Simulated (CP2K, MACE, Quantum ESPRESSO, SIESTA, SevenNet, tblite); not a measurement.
# How strongly do the parts of twisted 1T-SnS2/1T-ZrS2 bilayer, 38.21° (42 atoms) bind? Programs compared

Aim: the interaction energy between the parts of twisted 1T-SnS2/1T-ZrS2 bilayer, 38.21° (42 atoms) at a plane-wave level, and what other programs and methods make of it.

The results are calculated values.

## Step 1: Set-up

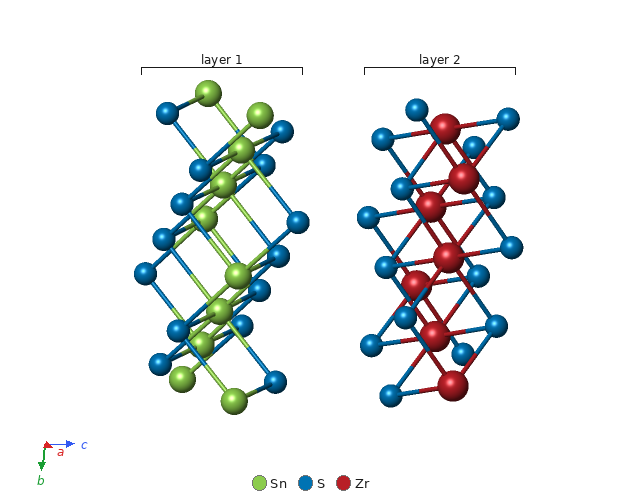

The cell (tin green, sulfur blue, zirconium red). Some periodic images of atoms are drawn too.

The cell holds 42 atoms (7 Sn, 28 S and 7 Zr), with edges of 9.67, 9.67 and 25.17 Å. Recipe: 1T-SnS2 (a = 3.65 Å) under 1T-ZrS2 (a = 3.66 Å), bilayer, commensurate cell of 7 unit cells a layer, twist 38.21 deg, both strained to the mean lattice constant; facing planes 3.29 Å apart; 16 Å of vacuum; layers as built, displaced by a Gaussian of 0.01 Å. Regions: layer 1, 21 atoms; layer 2, 21 atoms.

## Step 2: The reference input

Quantum ESPRESSO 7.5: Kohn-Sham DFT, PBE+D3(BJ), SSSP efficiency 1.3.0 pseudopotentials, plane waves. Its input, pw.in, for the unchanged cell:

```
&control
  calculation = 'scf'
  pseudo_dir = './pseudo'
  outdir = './tmp'
  disk_io = 'none'
  tprnfor = .true.
/
&system
  ibrav = 0
  nat = 42
  ntyp = 3
  ecutwfc = 60
  ecutrho = 480
  nosym = .true.
  occupations = 'smearing'
  smearing = 'fd'
  degauss = 0.003675
  vdw_corr = 'dft-d3'
  dftd3_version = 4
  dftd3_threebody = .false.
/
&electrons
  conv_thr = 2.1e-07
  electron_maxstep = 100
  mixing_beta = 0.4
  mixing_mode = 'local-TF'
  diagonalization = 'david'
/
ATOMIC_SPECIES
Sn 118.710 Sn.upf
S 32.060 S.upf
Zr 91.224 Zr.upf
CELL_PARAMETERS angstrom
9.67020 0.00000 0.00000
-4.83510 8.37464 0.00000
0.00000 0.00000 25.17000
ATOMIC_POSITIONS crystal
Sn 0.00010 0.99849 0.37653
S 0.18874 0.23723 0.43555
S 0.23847 0.04808 0.31778
Sn 0.14204 0.42629 0.37645
[... 36 atom lines left out ...]
S 0.59556 0.05151 0.68242
S 0.64291 0.28822 0.56677
K_POINTS gamma
```

```console
$ OMP_NUM_THREADS=1 pw.x -in pw.in > output.txt
```

Run time: 41 min. Hardware: 1 MPI rank of Arm Neoverse V1, shared host; peak memory 6.2 GiB.

It converged with an r.m.s. force component of 0.12 eV/Å.

## Step 3: Levels of theory

The levels share the cells and solve them as single points, though not every level runs every cell. CPU time is summed over a level's finished runs, on a host shared with the other runs, so it is rough; the force column is the median over cells of the r.m.s. difference of force components from the reference.

| level | basis or training data | k-points | runs finished | CPU time | peak memory (GiB) | force difference (meV/Å) |
| --- | --- | --- | --- | --- | --- | --- |
| QE, PBE+D3(BJ) | plane waves, SSSP efficiency, 60/480 Ry | Γ | 3 of 3 | 67 min | 6.2 | reference |
| CP2K double zeta, PBE+D3(BJ) | DZVP-UZH, GTH-PBE potentials, 600 Ry | Γ | 2 of 2 | - | - | 106 |
| tblite GFN1-xTB | tight binding with its own dispersion term | Γ | 3 of 3 | - | - | 396 |
| MACE MP-0b2 small | trained on PBE(+U) plane-wave data | - | 3 of 3 | - | - | 76 |
| SevenNet 0 | trained on PBE(+U) plane-wave data | - | 3 of 3 | - | - | 75 |

The reference's own r.m.s. force component runs from 111 to 128 meV/Å over these cells.

## Step 4: Interaction energy

Whole cell less its two parts, each frozen at its place in the whole and solved in the same cell at the same level, so that each level's energy zero cancels. The face is 80.98 Å²; the nearest atoms of the two parts stand 3.32 Å apart.

```tsv
level	interaction (eV)	per area (meV/Å²)	with counterpoise (meV/Å²)	pairwise dispersion term (meV/Å²)	the rest (meV/Å²)	net force on the upper part, outwards (eV/Å)
QE, PBE+D3(BJ)	-1.425	-17.6	-	-19.2	1.6	-0.33
tblite GFN1-xTB	-1.302	-16.1	-	-	-	-1.41
MACE MP-0b2 small	0.014	0.2	-	-	-	0.41
SevenNet 0	0.236	2.9	-	-	-	0.76
```

The rest is the uncorrected interaction less the dispersion term. Worked for the reference: -34222.5195 eV for the whole, less -20149.7673 and -14071.3270 eV for the parts, leaves -1.4252 eV; over 80.98 Å² that is -17.6 meV/Å², or -0.28 J/m².

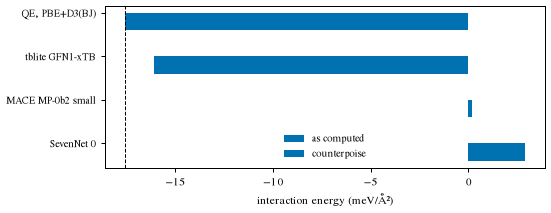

Interaction energy per area by level; the dashed line is the plane-wave reference.

## Step 5: Outcome

With plane waves (PBE+D3(BJ)) the parts bind by 17.6 meV/Å² at this geometry: the dispersion term gives -19.2 and the rest 1.6 meV/Å². The reference's net force on the upper part is 0.33 eV/Å towards the lower one, so its minimum lies at another spacing. The net force on the upper part has the other sign in MACE MP-0b2 small and SevenNet 0.

The learned potentials give 0.2 (MACE MP-0b2 small) and 2.9 (SevenNet 0) meV/Å². They carry no dispersion term, so the fair yardstick is the reference without it, 1.6 meV/Å². tblite GFN1-xTB gives -16.1 meV/Å², 0.91 times the reference.

Caveats: The parts are frozen, so their deformation isn't counted. The parts also feel their periodic images across the vacuum, and no dipole correction is made. No level relaxed the geometry, so these aren't equilibrium binding energies. The reference samples only Γ, in a cell whose shortest periodic width is 8 Å. The reference isn't exact: its cutoffs and mesh weren't converged further here. The learned potentials mimic data converged in k, so the sampling error of the reference's coarse mesh counts against them here, while programs on the same mesh share it. Spin–orbit coupling is left out. Where levels are smeared, the DFT runs use Fermi–Dirac occupations at 580 K (0.05 eV), and energies are free energies.

[Logs are printed without paths, hosts, clocks, repeated set-up lines and the standing remarks that a program may print on its own settings, such as how far it seeks lower states.]

[Hosts, paths, dates, database ids (printed as entryN), source tags and the programs' standing remarks are cut or masked in the printed files.]
